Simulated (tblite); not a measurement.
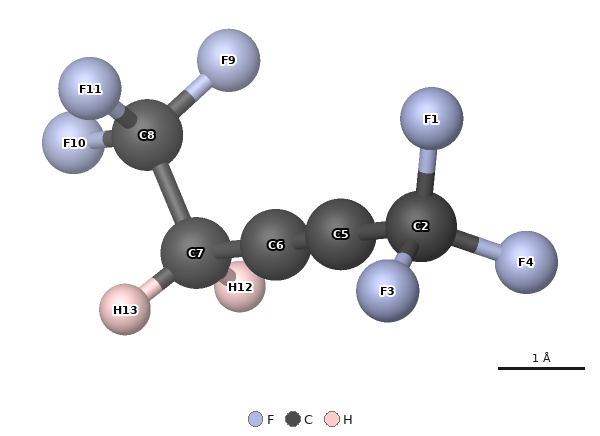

Fig. 1: The starting structure (ball-and-stick view, seen at a tilt; atoms are numbered from 1 in the order of the input).

**Molecular dynamics of C5H2F6**

- system: C5H2F6
- method: GFN2-xTB Langevin dynamics, gas phase (tblite 0.8.0)

It belongs to a series of runs on one base structure; here: constitutional isomer.

## Input file
```
{"job": {"kind": "md", "xc": "GFN2-xTB", "basis": "xTB", "temperature": 600, "steps": 2000, "every": 50}, "charge": 0, "multiplicity": 1}
F      2.715509     1.634862     0.827928
C      2.659813     0.387484     0.347455
F      3.263237    -0.406748     1.243864
F      3.410614     0.358527    -0.763514
C      1.290472    -0.035680     0.084113
C      0.180902    -0.422616    -0.150854
C     -1.174263    -0.844180    -0.410777
C     -2.161201     0.269059    -0.063654
F     -1.951319     1.376695    -0.780376
F     -3.419965    -0.120998    -0.307614
F     -2.103939     0.613965     1.225782
H     -1.295419    -1.091488    -1.468962
H     -1.418828    -1.718394     0.198880
```

The first line tells a small driver script what to run in tblite; the rest is the geometry in Å.

Run as:
```bash
OMP_NUM_THREADS=1 python <driver script> task.json out
```

## What the program printed
```
t/fs     T/K      E/eV
    0.0   500.1  -1090.37373
   25.0   210.7  -1089.68216
   50.0   437.0  -1089.71257
   75.0   639.1  -1089.67656
  100.0   613.8  -1089.50686
  125.0   627.1  -1089.27111
  150.0   874.4  -1089.65356
  175.0   573.9  -1088.66169
  200.0   877.9  -1089.37048
  225.0   591.0  -1088.79627
  250.0   859.6  -1089.23535
  275.0   475.7  -1088.78761
  300.0   466.4  -1089.12859
  325.0   495.0  -1089.39006
  350.0   704.9  -1089.40043
  375.0   902.9  -1089.22288
  400.0   900.1  -1088.67367
  425.0  1085.3  -1089.19215
  450.0   928.3  -1089.07284
  475.0   623.6  -1088.91308
  500.0   805.3  -1089.49605
  525.0   444.7  -1089.47762
  550.0   716.2  -1089.57978
  575.0   558.8  -1089.18401
  600.0   676.7  -1089.03279
  625.0   933.5  -1089.62957
  650.0   663.2  -1089.57446
  675.0   687.0  -1089.58453
  700.0   968.8  -1089.44483
  725.0   916.5  -1089.19612
  750.0   845.8  -1089.10723
  775.0   740.8  -1089.42371
  800.0   754.3  -1089.25952
  825.0   676.0  -1089.21999
  850.0   772.9  -1089.09781
  875.0   753.6  -1089.08270
  900.0   892.9  -1089.21336
  925.0  1041.3  -1089.22949
  950.0   841.5  -1088.87731
  975.0   842.5  -1089.29302
 1000.0   884.7  -1089.14681
```

## Trajectory as extended XYZ (Å, eV, eV/Å), 16 of the 41 frames kept, from step=0 to step=40
```
13
Properties=species:S:1:pos:R:3:forces:R:3 step=0 time_fs=0.0 energy=-1090.37373 temperature=500.1
F     2.7155    1.6349    0.8279    0.0052   0.0048  -0.0018
C     2.6598    0.3875    0.3475   -0.0001   0.0030  -0.0012
F     3.2632   -0.4067    1.2439   -0.0045  -0.0037   0.0025
F     3.4106    0.3585   -0.7635    0.0021   0.0053  -0.0013
C     1.2905   -0.0357    0.0841    0.0005  -0.0075  -0.0031
C     0.1809   -0.4226   -0.1509   -0.0051  -0.0053   0.0060
C    -1.1743   -0.8442   -0.4108   -0.0020  -0.0004   0.0010
C    -2.1612    0.2691   -0.0637    0.0030  -0.0050  -0.0014
F    -1.9513    1.3767   -0.7804   -0.0015  -0.0052   0.0022
F    -3.4200   -0.1210   -0.3076    0.0012   0.0049   0.0015
F    -2.1039    0.6140    1.2258   -0.0015   0.0000  -0.0057
H    -1.2954   -1.0915   -1.4690    0.0014   0.0068   0.0021
H    -1.4188   -1.7184    0.1989    0.0014   0.0024  -0.0008
13
Properties=species:S:1:pos:R:3:forces:R:3 step=3 time_fs=75.0 energy=-1089.67656 temperature=639.1
F     2.4809    1.5257    0.9713    1.2637   0.4881   0.2467
C     2.6692    0.3336    0.3719   -1.7360   1.1456  -1.5805
F     3.2990   -0.4766    1.1480    0.6871  -0.7841   0.9854
F     3.3874    0.4614   -0.7683    0.2178   0.3720   0.4487
C     1.2983   -0.0293    0.0354    0.7708  -0.7501   0.0287
C     0.1669   -0.2672   -0.2417   -0.7474  -0.9767  -0.0295
C    -1.1799   -0.7863   -0.3266    1.5713  -1.8069   1.3065
C    -2.1279    0.2998   -0.0031    0.0440  -0.0372  -3.3089
F    -1.9770    1.3705   -0.8510   -0.0631  -0.1436   0.7905
F    -3.3148   -0.1982   -0.3235   -1.5596   0.3464   0.7076
F    -1.9861    0.6576    1.2134   -0.6161   1.0425   1.7801
H    -1.3550   -1.3425   -1.2479   -0.1431   0.3551  -0.0347
H    -1.3163   -1.5193    0.5683    0.3106   0.7489  -1.3406
13
Properties=species:S:1:pos:R:3:forces:R:3 step=5 time_fs=125.0 energy=-1089.27111 temperature=627.1
F     2.8744    1.3774    1.2880   -1.7092  -0.9854  -1.0578
C     2.6287    0.3086    0.3678    1.3399   0.8604   1.0068
F     3.2842   -0.6688    1.0277   -0.5574  -0.3904  -0.5123
F     3.3849    0.6905   -0.6421    0.4497  -0.0872  -0.8045
C     1.3059   -0.0849   -0.1352   -1.8464  -0.3985   0.9970
C     0.1801   -0.5291   -0.3234    1.3806   0.6926   0.9175
C    -1.2156   -0.8792   -0.5128   -1.1998   1.1731  -1.1704
C    -2.1892    0.2833   -0.0407   -0.4156   0.4381   0.5029
F    -1.9089    1.3120   -0.7773    0.5135   1.4933  -1.5273
F    -3.5048    0.0090   -0.3634    1.3027  -0.3281   0.9183
F    -2.1512    0.8978    1.2194   -0.1042  -2.0898  -0.9957
H    -1.4312   -0.8604   -1.6548    0.2900  -0.1871   1.5018
H    -1.6043   -1.8120   -0.1179    0.5564  -0.1909   0.2238
13
Properties=species:S:1:pos:R:3:forces:R:3 step=8 time_fs=200.0 energy=-1089.37048 temperature=877.9
F     2.8230    1.2020    1.4015    0.2950  -0.6987   0.3051
C     2.6692    0.2026    0.5061    0.1957   1.8487  -0.9356
F     3.4190   -0.8423    0.7826    0.1041   0.0654   0.2792
F     3.0907    0.7627   -0.6640    1.1886  -0.0945  -0.1858
C     1.3011   -0.0285    0.1954   -0.2428  -0.7864   1.0524
C     0.1807   -0.4148    0.0958   -1.7675  -0.0290  -1.1985
C    -1.1306   -0.7135   -0.4370   -2.0195  -1.6638   1.3982
C    -2.1992    0.3424   -0.1791    0.6736   1.0246   0.3037
F    -1.9391    1.4227   -0.8537    0.3047   1.6852  -1.8272
F    -3.4935    0.0638   -0.5315    1.2427  -0.4554   1.1050
F    -2.0073    0.8063    1.0736   -1.3063  -0.7048   0.7621
H    -1.1721   -0.8640   -1.5344    0.3435  -0.6068   0.7359
H    -1.5859   -1.5222    0.2891    0.9881   0.4155  -1.7946
13
Properties=species:S:1:pos:R:3:forces:R:3 step=11 time_fs=275.0 energy=-1088.78761 temperature=475.7
F     2.4233    0.9633    1.5731    1.4217   0.7466   0.4946
C     2.6991    0.1556    0.5416   -2.0586  -0.1588  -0.0534
F     3.2837   -0.9637    1.0665    0.3420   1.3046  -1.0176
F     3.3857    0.8444   -0.4434   -0.3709  -1.3643   1.6824
C     1.3080   -0.1684    0.1249    0.2239  -0.1847  -0.9280
C     0.1240   -0.1994   -0.0944    0.8039  -0.5961  -1.1537
C    -1.1383   -0.6911   -0.6885    0.6528   2.4220   1.0198
C    -2.1768    0.3772   -0.3651    4.9619   2.1199   2.0944
F    -2.0037    1.4363   -1.1064   -0.0575   1.2611  -2.0788
F    -3.3628    0.0913   -0.3072   -4.8731  -1.6762   0.0010
F    -1.8504    0.9771    0.8786   -0.3649  -0.9406   0.1549
H    -1.0464   -0.6030   -1.7863   -0.0446  -1.3380   0.5644
H    -1.3092   -1.4534    0.0377   -0.6366  -1.5955  -0.7799
13
Properties=species:S:1:pos:R:3:forces:R:3 step=13 time_fs=325.0 energy=-1089.39006 temperature=495.0
F     2.5314    1.0409    1.7641   -0.0431  -0.8959  -0.5542
C     2.6470    0.2063    0.6944   -0.9403   0.0482  -0.2313
F     3.3260   -0.9309    1.1238   -1.2154   1.4815  -0.7213
F     3.4307    0.8615   -0.1696    0.0655  -0.4646   0.1200
C     1.2608   -0.0177    0.0493    1.1348  -1.1620   0.9274
C     0.2400   -0.5557   -0.3362    1.1272   1.7313   0.7611
C    -1.1481   -0.7064   -0.6794   -0.0183   0.4358   1.8507
C    -2.0625    0.4752   -0.4436   -1.9361  -0.6927   2.7420
F    -2.1347    1.3299   -1.3949    0.4595   1.3125  -1.0784
F    -3.3732    0.0432   -0.2687    0.2189  -0.7590  -0.9956
F    -1.9561    1.0548    0.7505    1.3228   0.9799   0.3304
H    -1.2934   -0.7085   -1.6981   -0.0468  -1.5457  -2.5055
H    -1.5372   -1.4754   -0.0069   -0.1287  -0.4693  -0.6453
13
Properties=species:S:1:pos:R:3:forces:R:3 step=16 time_fs=400.0 energy=-1088.67367 temperature=900.1
F     2.5468    1.0203    2.0219   -0.0825  -0.6116  -0.2014
C     2.5749    0.2575    0.8940   -1.7517   2.3294  -0.4545
F     3.1630   -0.8614    1.1474    0.6044  -0.9918   0.2017
F     3.3129    1.0003    0.0364    0.2306  -0.4504  -0.0214
C     1.2011    0.1130    0.2959    1.0898  -0.9529   0.2673
C     0.3571   -0.4865   -0.3285   -2.1897   1.0665  -1.1291
C    -0.9788   -0.5947   -1.0476    0.6885  -2.0119   2.0129
C    -2.0519    0.3573   -0.5315    0.5120  -1.0641  -2.2657
F    -2.1998    1.1310   -1.5471   -1.4297   2.8071  -2.7483
F    -3.2420   -0.1477   -0.2549   -1.2032  -1.7160  -0.4989
F    -1.8777    1.0908    0.4546    2.0697   2.7550   4.1407
H    -0.9058   -0.4804   -2.2203   -0.0989  -0.7408   2.4842
H    -1.5450   -1.4540   -0.5230    1.5607  -0.4185  -1.7877
13
Properties=species:S:1:pos:R:3:forces:R:3 step=19 time_fs=475.0 energy=-1088.91308 temperature=623.6
F     2.5938    0.7424    2.0442   -0.1960   0.9578   0.4400
C     2.7367    0.2255    0.8549   -0.9408  -1.0406  -1.5207
F     3.3904   -0.9078    1.0481    0.1917  -1.2638   0.1510
F     3.5905    0.9152    0.0791   -0.4842   0.7109   0.1993
C     1.4166   -0.0232    0.1392    2.0840   0.7433   1.1685
C     0.3897   -0.0564   -0.4575   -3.4756   0.7211  -2.8356
C    -0.9617   -0.2490   -1.3067    1.3713   0.8878   2.9760
C    -2.2215    0.4639   -0.6173    0.3987  -0.4259   2.5674
F    -3.0544    1.1129   -1.3755    0.2019   0.3104  -1.0996
F    -3.0100   -0.4537    0.0323    0.6313  -0.2350  -0.6663
F    -1.9933    1.3410    0.4743    0.7017  -0.8054  -1.6200
H    -0.9854    0.0300   -2.4077    0.5526  -0.6415   1.6060
H    -0.9493   -1.2912   -0.9208   -1.0365   0.0809  -1.3659
13
Properties=species:S:1:pos:R:3:forces:R:3 step=21 time_fs=525.0 energy=-1089.47762 temperature=444.7
F     2.6717    0.6380    1.8920   -0.3433  -0.7578  -1.0371
C     2.6716    0.1413    0.6216    2.8432   0.8959   0.1658
F     3.3149   -1.0694    0.6315   -0.5061   1.2297   0.1284
F     3.5520    1.0570   -0.0501   -1.0858  -1.4321   0.7187
C     1.4281    0.0876   -0.0627   -1.5349   0.0194   0.7220
C     0.2267    0.0445   -0.2348    4.7820   0.1560   1.8859
C    -0.8944    0.0346   -0.9893   -2.1939  -2.1375  -2.1988
C    -2.1296    0.4545   -0.3358   -3.9274   0.1285   0.6507
F    -3.0753    0.7446   -1.2929    0.4943  -0.1043   0.0278
F    -2.8232   -0.4528    0.4482    1.1964   0.0475  -0.6135
F    -2.1039    1.5270    0.4215    0.7179   0.6472   0.2760
H    -0.6926    0.7077   -1.8111   -0.3491   0.1401  -0.6894
H    -1.0457   -1.0468   -1.3355   -0.0933   1.1674  -0.0366
13
Properties=species:S:1:pos:R:3:forces:R:3 step=24 time_fs=600.0 energy=-1089.03279 temperature=676.7
F     2.7658    0.2267    1.8842   -0.6566   0.3356  -0.5305
C     2.7451    0.2106    0.5142   -0.4580   0.3165   0.9551
F     3.4294   -0.8585    0.2331    1.7561  -0.9551  -0.7075
F     3.3796    1.3531    0.1535   -0.2113  -0.7440  -0.1289
C     1.4535    0.0531   -0.1376   -2.1396   0.8661   0.1045
C     0.3014    0.0413   -0.5369    1.7166   1.5294   0.4836
C    -0.9144    0.3166   -1.2709   -1.0306  -3.4897   1.3856
C    -2.2858    0.4146   -0.1825    2.2579   0.1758  -2.1209
F    -3.3732    0.3067   -0.9221   -0.4239  -0.1009  -0.3549
F    -2.4401   -0.4365    0.8455    0.8619   0.3084  -0.8452
F    -2.2227    1.6420    0.2856   -0.1518   0.5261   0.5744
H    -0.7758    0.9974   -2.1046   -0.5188   0.8781   0.8506
H    -0.9507   -0.6603   -1.8302   -1.0019   0.3537   0.3342
13
Properties=species:S:1:pos:R:3:forces:R:3 step=27 time_fs=675.0 energy=-1089.58453 temperature=687.0
F     2.4709   -0.2615    1.6565   -0.0162  -0.5743   0.1679
C     2.6347    0.2450    0.4495   -0.3412   0.4799  -1.0102
F     3.5279   -0.5322   -0.2482   -0.5076   0.9273   0.8183
F     3.1186    1.4884    0.6720    0.4284  -0.4710  -0.4700
C     1.3591    0.3420   -0.3031    2.5781  -0.3071   1.4560
C     0.2414    0.4072   -0.6741   -2.5201  -0.0604  -1.1933
C    -1.0969    0.2448   -1.2749    1.8690  -1.0518   1.8971
C    -2.1101    0.4040   -0.1454   -1.0215  -0.7060  -0.4495
F    -3.3701    0.0739   -0.6377    1.2743   0.1514   0.9033
F    -1.7858   -0.5146    0.8812   -0.7633   1.6331  -1.5679
F    -2.2212    1.6226    0.3581    0.1544  -0.4863   0.1668
H    -1.0625    0.6121   -2.2574   -0.9079   1.7451  -0.8064
H    -1.1196   -0.8023   -1.5033   -0.2262  -1.2799   0.0880
13
Properties=species:S:1:pos:R:3:forces:R:3 step=29 time_fs=725.0 energy=-1089.19612 temperature=916.5
F     2.6579   -0.7990    1.3534   -0.3153   1.5747  -1.0125
C     2.5958    0.2334    0.3895    0.3713   0.2537   2.5588
F     3.6503    0.1199   -0.3159    2.0966  -0.7177  -1.5431
F     2.8356    1.4628    1.0371   -1.0230  -1.3666  -0.1444
C     1.4035    0.1931   -0.3829   -3.3480   0.8781  -0.9312
C     0.3209    0.4274   -0.9065   -0.2469  -0.3546   0.4472
C    -1.0914    0.5270   -1.4290    0.0813  -0.4949   1.2776
C    -2.1545    0.3353   -0.1476    1.1355   0.4230   1.1148
F    -3.3963   -0.0316   -0.4886    1.1764   0.4459  -0.0732
F    -1.7908   -0.5596    0.9185   -0.2080   1.3929  -2.4776
F    -2.2195    1.5557    0.5295   -0.0559  -1.5680  -1.2150
H    -1.3123    1.5031   -1.9285    0.2847  -0.3745   0.9684
H    -1.2666   -0.1852   -2.2696    0.0513  -0.0920   1.0301
13
Properties=species:S:1:pos:R:3:forces:R:3 step=32 time_fs=800.0 energy=-1089.25952 temperature=754.3
F     2.9404   -1.1074    0.9801    0.6556  -0.0550  -0.0144
C     2.5816    0.0216    0.4234    1.6352   1.5851   0.0038
F     3.6029    0.6364   -0.3175   -0.4156  -1.5653  -0.0506
F     2.4574    0.9811    1.3503   -0.2507  -0.0408   1.3387
C     1.3568   -0.0210   -0.2677   -2.7871   0.8997  -2.2021
C     0.3883    0.4537   -0.8405    0.2807  -0.1376   1.1390
C    -0.9194    0.9852   -1.1798   -2.2861  -0.1065  -0.4467
C    -2.0753    0.4825   -0.1922   -0.7814  -0.0803   2.3876
F    -3.3614    0.1717   -0.6458    2.4999   0.2670  -0.1956
F    -1.6835   -0.6124    0.5992   -0.5427   1.6369  -1.5522
F    -2.3957    1.4750    0.7508    0.8840  -1.0890  -1.2778
H    -0.9930    2.1258   -1.1817    0.4830  -1.3479   0.2690
H    -1.3002    0.6797   -2.1926    0.6252   0.0336   0.6013
13
Properties=species:S:1:pos:R:3:forces:R:3 step=35 time_fs=875.0 energy=-1089.08270 temperature=753.6
F     2.8219   -1.1225    0.5727    1.8117  -1.5397  -0.1208
C     2.5793    0.1477    0.4147   -2.7756   0.0269  -0.6487
F     3.4481    0.8601   -0.2704    0.8525  -0.2940  -0.3347
F     2.4983    0.6487    1.6176    0.4163   0.9617   1.7259
C     1.2221    0.1891   -0.1694    0.1243   1.5755  -1.0325
C     0.3383    0.7350   -0.7978    0.9651  -1.5407   1.8151
C    -1.0344    0.8493   -1.1327    0.8044  -1.5117  -2.9584
C    -2.0176    0.4198   -0.0890    2.0436   0.3481  -0.9386
F    -3.1587    0.3353   -0.6371   -3.5189  -1.5071  -2.0602
F    -1.6850   -0.7081    0.5041    0.1329  -0.7965   0.2495
F    -2.2133    1.3160    0.7722    0.1599   2.9388   3.9019
H    -1.0218    1.8143   -1.6289   -1.3214   0.2852   0.2169
H    -1.2398    0.0232   -1.9006    0.3051   1.0537   0.1846
13
Properties=species:S:1:pos:R:3:forces:R:3 step=37 time_fs=925.0 energy=-1089.22949 temperature=1041.3
F     3.0673   -1.0646    0.1695   -0.7255  -1.5413  -1.4673
C     2.6601    0.1781    0.3568   -1.6905   0.0598  -0.2252
F     3.6559    0.8835   -0.1076    0.4122   1.4594  -0.9475
F     2.7137    0.2387    1.6437   -0.1199   0.9866   2.9917
C     1.2401    0.6163   -0.0376    4.4543  -1.5442   0.5497
C     0.2018    0.7644   -0.5777   -0.7399  -0.4157  -0.1485
C    -1.1039    1.1649   -0.9526    0.2313   1.5077   0.4873
C    -2.1538    0.4039   -0.1713   -2.0601   2.4885   0.7052
F    -3.4272    0.2008   -0.7152    1.8539   0.4483   0.1766
F    -1.7729   -0.6968    0.3281    0.7257  -2.4394   0.2419
F    -2.3815    1.1886    0.9452   -0.4321  -0.0660  -0.3639
H    -1.0025    2.2555   -0.6527   -1.1767  -0.8014  -0.3907
H    -1.1094    1.0847   -1.9970   -0.7327  -0.1423  -1.6094
13
Properties=species:S:1:pos:R:3:forces:R:3 step=40 time_fs=1000.0 energy=-1089.14681 temperature=884.7
F     3.0951   -1.1470   -0.1820   -0.7848   2.4174   0.6549
C     2.7010    0.1369    0.2968    0.6908  -1.3209   1.0134
F     3.7582    0.9804    0.0778   -1.4004  -1.2212   0.5250
F     2.4703   -0.0629    1.6819    1.2919   0.2083  -1.4743
C     1.4106    0.6403   -0.1225   -0.2487  -0.0616  -0.4225
C     0.2581    0.9953   -0.0854    1.9370  -0.2961   0.7614
C    -1.0407    1.4605   -0.2722   -1.5797   1.3208  -1.7038
C    -2.1526    0.4604   -0.1860   -0.0335  -1.1972   2.5839
F    -3.0757    0.7252   -1.0734   -0.5545  -0.5628  -0.3692
F    -1.9152   -0.8708   -0.0273    0.1072   0.8301  -1.2876
F    -2.6541    0.7349    1.0625   -1.1238  -0.2212   0.0307
H    -1.5890    2.2497    0.3110    1.7322  -0.0041   0.1133
H    -1.0503    1.8592   -1.2911   -0.0338   0.1088  -0.4253
```

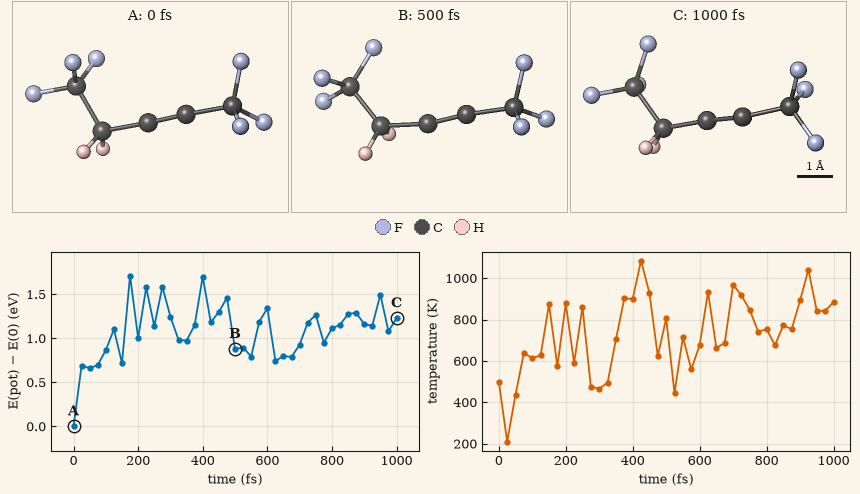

Fig. 2: Frames of the molecular dynamics (ball-and-stick, seen at a tilt) above the curves, on which the letters mark them. The trajectory kept here has 41 frames over 1000 fs. The temperature starts at 500 K, ranges from 211 to 1085 K and averages 782 K over the second half. The potential energy ends 1.227 eV above its first value. After an unweighted best fit of the last frame on the first, the root-mean-square displacement is 1.27 Å, and F11 has moved furthest (2.80 Å).

## Summary

- outcome: finished
- mean temperature over the second half: 782 K
- trajectory: 41 frames kept, 1000 fs
- hardware: 1 CPU thread, shared host
- wall time: 51 s
- peak memory: 0.18 GiB
